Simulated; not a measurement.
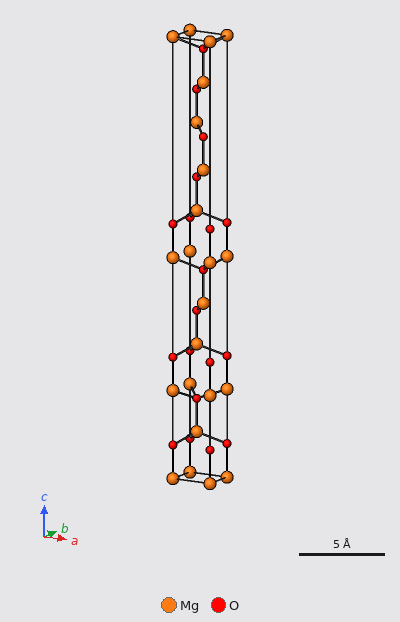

The structure as given in the input (ball-and-stick view of the cell of the calculation, seen slightly off an axis). Near neighbours in the crystal (not all of them lie inside the picture): Mg has 4 O at 1.99 to 2.01 Å; O has 4 Mg at 1.99 to 2.01 Å.

**Single-point calculation, with input and output: MgO**

MgO (P3m1, 20 atoms in the cell), computed with DFT, PBE, plane waves, PAW, no spin polarisation (unnamed code).

The structure was built on a prototype by a generator; it need not be a known phase.

### The input
```yaml
crystal:
  lattice:
    - [3.2760031492, 0.0, 0.0]
    - [-1.6380015746, 2.8371019501, 0.0]
    - [0.0, 0.0, 26.359440631]
  atoms:
    - { symbol: Mg, position: [0.0, 0.0, -0.0003155513] }
    - { symbol: O, position: [0.0, 0.0, 0.0758070414] }
    - { symbol: Mg, position: [0.3333333333, 0.6666666667, 0.1000217619] }
    - { symbol: O, position: [0.3333333333, 0.6666666667, 0.1754817012] }
    - { symbol: Mg, position: [0.0, 0.0, 0.1990778831] }
    - { symbol: O, position: [0.0, 0.0, 0.2745598194] }
    - { symbol: Mg, position: [0.3333333333, 0.6666666667, 0.2984274903] }
    - { symbol: O, position: [0.3333333333, 0.6666666667, 0.3745737632] }
    - { symbol: Mg, position: [0.6666666667, 0.3333333333, 0.3990688711] }
    - { symbol: O, position: [0.6666666667, 0.3333333333, 0.4752011651] }
    - { symbol: Mg, position: [0.0, 0.0, 0.4996855882] }
    - { symbol: O, position: [0.0, 0.0, 0.5758185177] }
    - { symbol: Mg, position: [0.3333333333, 0.6666666667, 0.60030293] }
    - { symbol: O, position: [0.3333333333, 0.6666666667, 0.6764255609] }
    - { symbol: Mg, position: [0.6666666667, 0.3333333333, 0.7006421574] }
    - { symbol: O, position: [0.6666666667, 0.3333333333, 0.7761017405] }
    - { symbol: Mg, position: [0.3333333333, 0.6666666667, 0.7996982729] }
    - { symbol: O, position: [0.3333333333, 0.6666666667, 0.8751805778] }
    - { symbol: Mg, position: [0.6666666667, 0.3333333333, 0.8990470262] }
    - { symbol: O, position: [0.6666666667, 0.3333333333, 0.975193683] }
basis:
  ecutwfc: 420
kpoints:
  mp_grid: { grid: [12, 12, 1] }
hamiltonian:
  xc: pbe
  pseudopotentials: { kind: paw, source: jth }
scf:
  occupations: { method: gaussian, width: 0.02 }
output:
  forces: true
  eigenvalues: true
  stress: true
```

Run as:
```bash
dft run input.yaml --threads 1 --pin off --max-ram 2560MiB --backend cpu --events-out ev --progress --plain --runs-dir out
```

### The program's output
```
Warning: basis.ecutwfc = 420 eV is below the records' recommended 1380 eV, and the density's cutoff is lower with it unless basis.ecutrho_ratio is high enough to keep the records' density cutoff: compare with a run at a higher cutoff
Warning: [file] the checks of this Mg dataset prove no rule for summing its radial tables, as where they were carried onto another mesh than they were made on, and Gregory's rule is taken, under which a leading mesh point left out moves its sums only by what lay on the interval it spanned. That does not make them correct, and they differ from Quantum ESPRESSO's on this file; a re-export a fraction of a mesh step off can move them. hamiltonian.pseudopotentials.radial_quadrature: simpson_from_first_knot sums it by `pw.x`'s rule; on a PAW file no value gives `pw.x`'s numbers. What more to know: hamiltonian.pseudopotentials.radial_quadrature, in the input reference
Warning: [file] the checks of this O dataset prove no rule for summing its radial tables, as where they were carried onto another mesh than they were made on, and Gregory's rule is taken, under which a leading mesh point left out moves its sums only by what lay on the interval it spanned. That does not make them correct, and they differ from Quantum ESPRESSO's on this file; a re-export a fraction of a mesh step off can move them. hamiltonian.pseudopotentials.radial_quadrature: simpson_from_first_knot sums it by `pw.x`'s rule; on a PAW file no value gives `pw.x`'s numbers. What more to know: hamiltonian.pseudopotentials.radial_quadrature, in the input reference
Engine: dft, x86_64-unknown-linux-gnu
Pseudopotentials: kind: paw
Pseudopotential: Mg, paw, valence charge 10, recommended cutoff 900 eV (normal), Mg.paw
Pseudopotential: O, paw, valence charge 6, recommended cutoff 1380 eV (normal), O.paw
Functional definition: PBE
  parameter kappa = 0.804
  parameter beta = 0.06672455060314922
  exchange = pbe_x(kappa = kappa, mu = beta*pi^2/3)
  correlation = pbe_c(beta = beta)
Crystal: 20 atoms, lattice volume = 244.994 Å³
Basis set: ecut = 420 eV, 4901 PW (Γ), exchange–correlation on 48×48×360 points (8 copies of the dense FFT grid, shifted against one another)
Bands: 100, of which v1, the nominal top of the filled ones, is band 80 counted from 1 (79 counted from 0)
Symmetry: 6 space group operations
Space group: P3m1 (ITA 156), of the structure as read, at distance tolerance 6.3e-5 Å
k-points: 19 of 144 (time reversal used)
Non-local potential: Mg, projectors of the file, l = 0: 2, l = 1: 2
Non-local potential: O, projectors of the file, l = 0: 2, l = 1: 2
PAW form: soft (Blöchl's): semilocal exchange-correlation on the pseudo side does not see the compensation charge
PAW one-centre angular grid: Mg, 110 points (default); XC on 64 Gauss nodes
PAW one-centre angular grid: O, 110 points (default); XC on 64 Gauss nodes
Initial density: superposition of atomic densities (chi_scale 0.1, normalization cell, long waves kept (reshape's long-wave potential 0.04 eV rms))
Initial wavefunctions: pseudopotential atomic-orbital guess
Functional: x = pbe(κ = 0.804, μ = 0.2195149727645171), c = pbe(β = 0.06672455060314922)
SCF iter   1: F=—  HF=-24939.468990 eV  |F-HF|=—  |Δ(HF+E_count)|=         —  Δρ=5.91e-2  dr2=7.76e0  ethr=3.10e-3  ⟨swp⟩=6.2  Hψ=7871  notcnv=0  defer=70
preconditioner: auto → Resta (q_TF=auto, 2.541 Å⁻¹)  ε∞=3.3  [insulator: Δε(μ)=3.517 eV  Ē_g=14.007 eV  σ=0.020 eV  W_gap=1.00  n_scr=86 (ndim 8)  ℏωp=21.2 eV  f_vac=0.000  D(μ)=0.00/eV (n_scr^D=0)  ε∞_Penn≈3.3]
SCF iter   2: F=—  HF=-24937.974461 eV  |F-HF|=—  |Δ(HF+E_count)|=    1.49e0  Δρ=3.37e-2  dr2=2.87e0  ethr=3.10e-3  ⟨swp⟩=3.0  Hψ=2904  notcnv=0  defer=248
SCF iter   3: F=—  HF=-24937.522451 eV  |F-HF|=—  |Δ(HF+E_count)|=   4.52e-1  Δρ=5.07e-3  dr2=8.75e-2  ethr=1.79e-3  ⟨swp⟩=3.0  Hψ=2836  notcnv=0  defer=248
SCF iter   4: F=—  HF=-24937.543911 eV  |F-HF|=—  |Δ(HF+E_count)|=   2.15e-2  Δρ=1.51e-3  dr2=3.72e-3  ethr=5.47e-5  ⟨swp⟩=2.6  Hψ=3199  notcnv=0  defer=115
automatic band count: iteration 4 solves 93 bands in place of 100: the levels show a gap, and the empty bands left out lie too high to hold charge; the band table lists the bands solved (type scf.n_extra_bands for more)
SCF iter   5: F=—  HF=-24937.551514 eV  |F-HF|=—  |Δ(HF+E_count)|=   7.60e-3  Δρ=3.63e-4  dr2=2.35e-4  ethr=2.33e-6  ⟨swp⟩=2.1  Hψ=2574  notcnv=0  defer=115
SCF iter   6: F=—  HF=-24937.551593 eV  |F-HF|=—  |Δ(HF+E_count)|=   7.90e-5  Δρ=8.71e-5  dr2=2.58e-5  ethr=1.47e-7  ⟨swp⟩=2.0  Hψ=2962  notcnv=0  defer=115
SCF iter   7: F=—  HF=-24937.552811 eV  |F-HF|=—  |Δ(HF+E_count)|=   1.22e-3  Δρ=6.04e-5  dr2=1.07e-5  ethr=1.61e-8  ⟨swp⟩=2.0  Hψ=3287  notcnv=0  defer=115
SCF iter   8: F=—  HF=-24937.552810 eV  |F-HF|=—  |Δ(HF+E_count)|=   6.02e-7  Δρ=1.22e-5  dr2=3.00e-6  ethr=6.71e-9  ⟨swp⟩=2.0  Hψ=2330  notcnv=0  defer=115
SCF iter   9: F=—  HF=-24937.552810 eV  |F-HF|=—  |Δ(HF+E_count)|=   6.14e-7  Δρ=9.76e-6  dr2=6.37e-7  ethr=1.87e-9  ⟨swp⟩=2.0  Hψ=2209  notcnv=0  defer=115
SCF iter  10: F=—  HF=-24937.552810 eV  |F-HF|=—  |Δ(HF+E_count)|=   6.63e-8  Δρ=5.28e-6  dr2=1.31e-7  ethr=3.98e-10  ⟨swp⟩=2.0  Hψ=2348  notcnv=0  defer=115
SCF iter  11: F=-24937.552810 eV  HF=-24937.552810 eV  |F-HF|=7.93e-9  |Δ(HF+E_count)|=   2.01e-8  Δρ=2.47e-6  dr2=1.77e-8  ethr=6.25e-11  ⟨swp⟩=11.4  Hψ=6887  notcnv=0
SCF 1 converged in 11 iterations: F = -24937.552810 eV  dr2 = 1.77e-8
  greatest PAW one-centre occupation: 0.998 electrons in one spin orbital (limit 2), on the Mg atom at site 4 (counted from 0), in its partial waves of l = 0
```

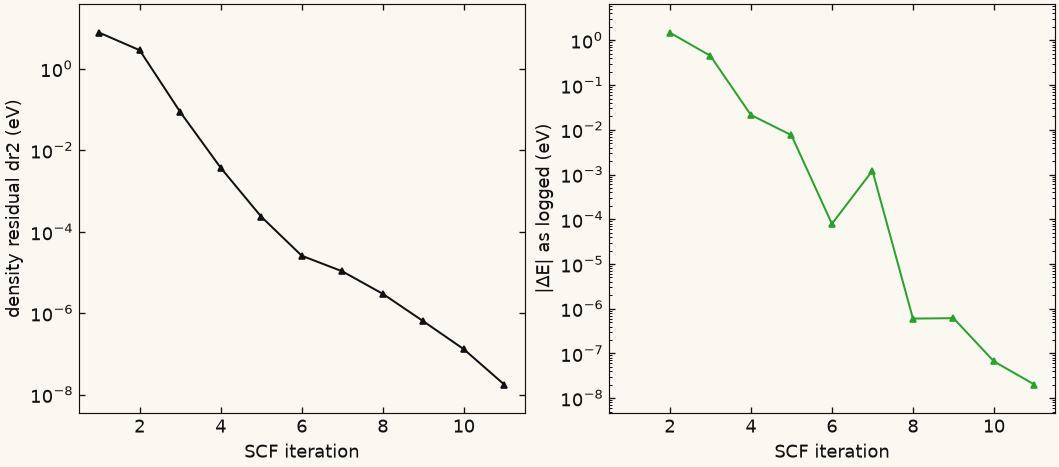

Convergence of the self-consistent field: density residual dr2 and size of the energy change against the SCF iteration. The residual falls at every step.

```
SCF converged after 11 iterations
Free energy (F): -24937.552810 eV
Harris-Foulkes:  -24937.552810 eV  (|F-HF|=7.93e-9)
Internal energy: -24937.552810 eV  (E = F + TS)
E sigma→0 (E₀):  -24937.552810 eV
Fermi energy:    6.841730 eV
--- Per-component energies (eV) ---
  E_band       = -3295.685061
  E_kinetic    = 3056.200934
  E_local      = -15308.788006  (includes V_loc(G=0)·N_el)
  E_nonlocal   = -2738.822162
  E_hartree    = 5109.657542
  E_xc         = -1153.833696
  E_vxc        = -1497.385724  (∫ρ·V_xc dr)
  E_paw        = -2670.631757  (= ΣΔE_a)
  E_vpaw       = 2973.828384  (= ΣTr[D̂ρ^β])
  E_aug_tail   = -0.034547  (compensation charges beyond the density's cutoff)
  E_ewald      = -11231.301118
  E_smearing   = -0.000000  (= −TS)
  E_closure    = -0.000000  (closes the sum)
  Σ components = -24937.552810   (vs F -24937.552810, Δ=0.00e0)
--- Forces (eV/Å), atoms counted from 1 ---
  atom   1  Mg     0.00000000     0.00000000     0.00020592
  atom   2  O     -0.00000000    -0.00000000    -0.00323315
  atom   3  Mg     0.00000000     0.00000000    -0.00066601
  atom   4  O     -0.00000000    -0.00000000    -0.00059147
  atom   5  Mg    -0.00000000    -0.00000000    -0.00067004
  atom   6  O      0.00000000     0.00000000     0.00354527
  atom   7  Mg     0.00000000     0.00000000     0.00046781
  atom   8  O     -0.00000000    -0.00000000     0.00268972
  atom   9  Mg     0.00000000     0.00000000    -0.00111586
  atom  10  O     -0.00000000    -0.00000000     0.00131592
  atom  11  Mg     0.00000000     0.00000000    -0.00173571
  atom  12  O     -0.00000000    -0.00000000     0.00080508
  atom  13  Mg     0.00000000     0.00000000    -0.00109259
  atom  14  O     -0.00000000    -0.00000000    -0.00266326
  atom  15  Mg     0.00000000     0.00000000    -0.00106149
  atom  16  O     -0.00000000    -0.00000000    -0.00040007
  atom  17  Mg    -0.00000000    -0.00000000    -0.00073747
  atom  18  O      0.00000000     0.00000000     0.00323315
  atom  19  Mg     0.00000000     0.00000000     0.00034117
  atom  20  O     -0.00000000    -0.00000000     0.00114652
  max |Σ_I F_I| component: 2.17e-4 eV/Å
--- Stress (GPa, compression-positive) ---
        0.177980      -0.000000       0.000000
       -0.000000       0.177980       0.000000
        0.000000       0.000000       0.220570
  P = ⅓ Tr σ = 0.1922 GPa (1.922 kbar)
--- Band table (eV; the first three rows and the last of 19) ---
  k-point 0: bands = ["-66.6879", "-66.6827", "-66.5758", "-66.5705", "-66.5697", "-66.5579", "-66.4959", "-66.4574", "-66.4456", "-66.3837", "-33.4578", "-33.4399", "-33.4301", "-33.4301", "-33.4236", "-33.4236", "-33.3458", "-33.3329", "-33.3281", "-33.3180", "-33.3180", "-33.3176", "-33.3114", "-33.3114", "-33.3107", "-33.3107", "-33.3018", "-33.3018", "-33.2542", "-33.2385", "-33.2385", "-33.2210", "-33.2054", "-33.1983", "-33.1983", "-33.1895", "-33.1895", "-33.1419", "-33.1262", "-33.1262", "-10.8594", "-10.7490", "-10.6924", "-10.5608", "-10.5448", "-10.3692", "-10.3599", "-10.2181", "-10.1604", "-10.0499", "2.1012", "2.2842", "2.3925", "2.9003", "2.9075", "3.7313", "3.7372", "4.5851", "4.6816", "4.7027", "4.7027", "4.8004", "4.8004", "4.8149", "4.8149", "4.8608", "4.8608", "4.9087", "4.9087", "4.9454", "4.9454", "4.9676", "4.9676", "5.0184", "5.0184", "5.0499", "5.0499", "5.1196", "5.1299", "5.1299", "8.5535", "9.0755", "9.1822", "10.2861", "10.2941", "11.5549", "11.5658", "12.7246", "12.8444", "13.6207", "14.7357", "15.5565", "15.7760"]
  k-point 1: bands = ["-66.6878", "-66.6826", "-66.5757", "-66.5704", "-66.5695", "-66.5578", "-66.4958", "-66.4572", "-66.4455", "-66.3835", "-33.4573", "-33.4399", "-33.4316", "-33.4305", "-33.4251", "-33.4239", "-33.3453", "-33.3326", "-33.3280", "-33.3195", "-33.3185", "-33.3174", "-33.3129", "-33.3123", "-33.3117", "-33.3111", "-33.3035", "-33.3022", "-33.2538", "-33.2401", "-33.2389", "-33.2207", "-33.2051", "-33.1999", "-33.1987", "-33.1912", "-33.1899", "-33.1416", "-33.1278", "-33.1266", "-10.8252", "-10.7151", "-10.6599", "-10.5316", "-10.5152", "-10.3462", "-10.3365", "-10.1989", "-10.1427", "-10.0327", "2.1693", "2.3423", "2.4497", "2.9153", "2.9223", "3.6671", "3.6776", "4.4051", "4.4491", "4.5572", "4.6583", "4.6605", "4.6806", "4.7215", "4.7654", "4.7758", "4.7782", "4.8283", "4.8364", "4.8646", "4.8783", "4.9216", "4.9290", "4.9457", "4.9877", "5.0124", "5.0299", "5.0362", "5.1223", "5.1263", "8.9052", "9.3569", "9.4650", "10.4792", "10.4896", "11.6960", "11.7146", "12.8454", "12.9851", "13.8131", "14.6452", "15.5123", "15.7629"]
  k-point 2: bands = ["-66.6874", "-66.6822", "-66.5753", "-66.5700", "-66.5692", "-66.5574", "-66.4954", "-66.4569", "-66.4451", "-66.3832", "-33.4563", "-33.4410", "-33.4351", "-33.4316", "-33.4294", "-33.4248", "-33.3443", "-33.3320", "-33.3291", "-33.3231", "-33.3195", "-33.3174", "-33.3168", "-33.3166", "-33.3126", "-33.3120", "-33.3081", "-33.3032", "-33.2535", "-33.2444", "-33.2398", "-33.2201", "-33.2049", "-33.2041", "-33.1997", "-33.1958", "-33.1909", "-33.1412", "-33.1322", "-33.1275", "-10.7295", "-10.6201", "-10.5692", "-10.4506", "-10.4326", "-10.2835", "-10.2723", "-10.1467", "-10.0953", "-9.9865", "2.3620", "2.5019", "2.6047", "2.9298", "2.9407", "3.4212", "3.4874", "3.8682", "3.9780", "4.1207", "4.2093", "4.3082", "4.4014", "4.4717", "4.5580", "4.5927", "4.6664", "4.6866", "4.7078", "4.7656", "4.7760", "4.7992", "4.8652", "4.8882", "4.9273", "4.9718", "4.9752", "4.9955", "5.0945", "5.1006", "9.7154", "10.0404", "10.1513", "10.9369", "10.9941", "11.9715", "12.0964", "13.0086", "13.2803", "14.0013", "14.6998", "15.4755", "15.7845"]
  k-point 18: bands = ["-66.6858", "-66.6808", "-66.5737", "-66.5687", "-66.5677", "-66.5559", "-66.4940", "-66.4554", "-66.4436", "-66.3817", "-33.4559", "-33.4480", "-33.4474", "-33.4429", "-33.4382", "-33.4368", "-33.3438", "-33.3359", "-33.3353", "-33.3325", "-33.3308", "-33.3284", "-33.3261", "-33.3253", "-33.3246", "-33.3237", "-33.3167", "-33.3139", "-33.2591", "-33.2530", "-33.2514", "-33.2204", "-33.2162", "-33.2129", "-33.2114", "-33.2044", "-33.2016", "-33.1468", "-33.1408", "-33.1391", "-10.1694", "-10.1282", "-10.0645", "-10.0575", "-10.0160", "-9.9657", "-9.9524", "-9.9515", "-9.8534", "-9.8389", "2.7838", "2.8323", "2.8568", "2.8911", "2.9560", "2.9641", "3.0535", "3.1183", "3.1246", "3.1325", "3.1657", "3.2936", "3.4509", "3.4802", "3.4820", "3.5403", "3.6183", "3.6659", "3.8257", "3.9125", "4.2945", "4.3422", "4.4161", "4.4784", "4.5193", "4.6166", "4.6734", "4.7091", "4.7964", "4.8223", "12.8851", "12.9968", "13.0016", "13.0779", "13.1137", "13.1910", "13.4564", "13.5686", "13.6502", "13.7625", "14.9767", "15.0894", "15.1788"]
```

### Key numbers

```csv
quantity,value
outcome,converged
space group (tolerance 0.01 Å),P3m1 (156)
electrons treated,160
free energy,−24937.5528 eV
Fermi energy,6.842 eV
gap on the k-point mesh,3.42 eV
pressure,0.19 GPa
largest force (length of the vector),0.004 eV/Å
hardware,"1 thread of AMD EPYC (Zen 3), 189 GiB of memory available, shared host"
wall time,84 s
peak memory,0.63 GiB
```

### Remarks

Settings chosen away from the usual ones: hamiltonian.pseudopotentials set to {"kind": "paw", "source": "jth"}. These settings are looser than, or depart from, a standard set-up, so the numbers are not reference values for this system. Notes on the run: the cutoff is below the recommended one.
